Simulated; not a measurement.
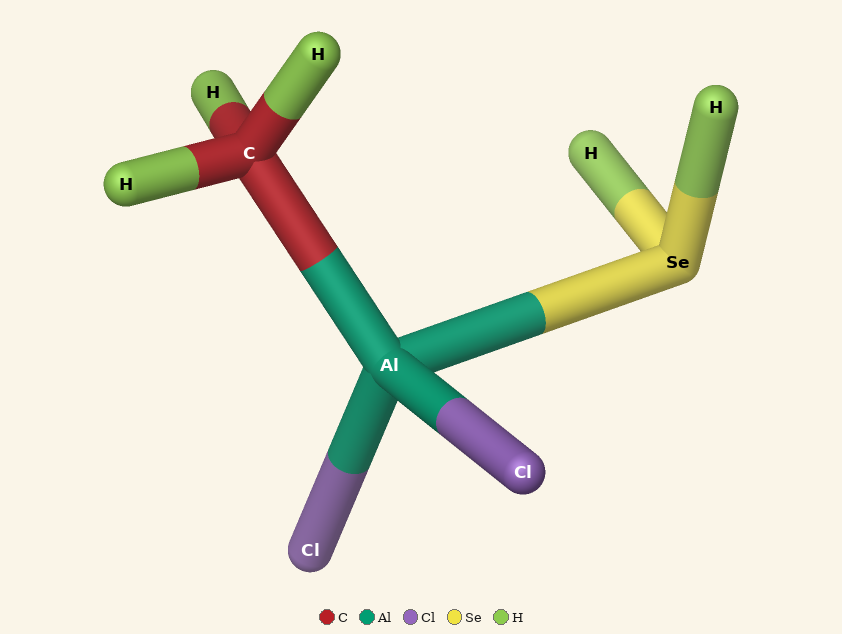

The picture shows the input geometry.

The calculation was set up as follows.

```yaml
crystal:
  periodic: [false, false, false]
  atoms:
    - {symbol: C, position_ang: [-1.341958, -0.619713, -0.016151]}
    - {symbol: Al, position_ang: [0.573380, -0.785630, -0.278674]}
    - {symbol: Cl, position_ang: [1.720592, -1.815291, 1.181590]}
    - {symbol: Cl, position_ang: [1.331134, -0.867808, -2.260522]}
    - {symbol: Se, position_ang: [1.572657, 1.607747, 0.266403]}
    - {symbol: H, position_ang: [-1.831998, -1.575937, -0.224498]}
    - {symbol: H, position_ang: [-1.589455, -0.346505, 1.013188]}
    - {symbol: H, position_ang: [-1.782037, 0.122701, -0.687412]}
    - {symbol: H, position_ang: [0.831653, 1.836282, 1.515342]}
    - {symbol: H, position_ang: [0.599130, 2.392854, -0.506264]}
basis:
  gaussian: {orbitals: def2-SVP}
hamiltonian: {xc: {name: PBE}, dispersion: d3bjatm}
md: {timestep: 1 fs, n_steps: 50, ensemble: nvt_nose_hoover, temperature: 1000, initial_velocities: maxwell_boltzmann, seed: 593}
```

Command:

```sh
dft run in.yaml --threads 4 --pin off --events-out ev --progress --plain --max-ram 11315MiB
```

Output (its end):

```
mean field -98070.17809738 eV, -3604.0125707245 hartree, gradient 1.7e-5 eV, S^2 0.000000; 1 other end points of the search recorded, 0 dependent functions left out
the calculation of the forces begins
reference -98070.17813608 eV, -3604.0125721468 hartree; 46, 46 occupied and 79, 79 virtual orbitals, 1377 factors
md step    50: t =    50.00 fs  T =   613.6 K  F+E_penalty+E_count = -98070.46112839 eV  E_kin = 0.634460 eV  conserved = -98069.88752614 eV  (30 SCF iters, 3 dispersion substeps)
Total energy: -98070.46116709 eV, -3604.0229733444 hartree
Atom 0 at    -1.558528    -0.699866     0.065927 Å, force     0.500886     0.753299     1.189080 eV/Å
Atom 1 at     0.404324    -0.928785    -0.310488 Å, force     0.614053     0.544826     0.536095 eV/Å
Atom 2 at     1.780673    -1.779129     1.240815 Å, force    -0.877980     0.229757    -0.834817 eV/Å
Atom 3 at     1.413277    -0.698408    -2.253665 Å, force    -0.447933    -0.284664     0.521482 eV/Å
Atom 4 at     1.600203     1.572231     0.244363 Å, force    -0.832256     1.039617    -0.737216 eV/Å
Atom 5 at    -2.018210    -1.703194     0.132515 Å, force    -0.122510    -0.111117     0.245496 eV/Å
Atom 6 at    -1.637211    -0.158372     1.119400 Å, force     0.050298    -0.997833    -1.735911 eV/Å
Atom 7 at    -2.162749    -0.127333    -0.680245 Å, force     0.391261    -0.024255     0.155136 eV/Å
Atom 8 at     0.700449     2.604010     0.989541 Å, force     0.555509    -0.784732    -0.654257 eV/Å
Atom 9 at     1.290930     2.154418    -1.174634 Å, force     0.168671    -0.364898     1.314911 eV/Å
Dipole moment:    -0.442846     0.698164     0.086865 e Å
```

Self-consistency was reached.

Cost: a run of the calculation behind this (10 atoms in its input) took 87 s (wall time) on 4 threads of Intel Xeon Platinum 8488C. The host was shared, so the time is rough. The program was a development build.
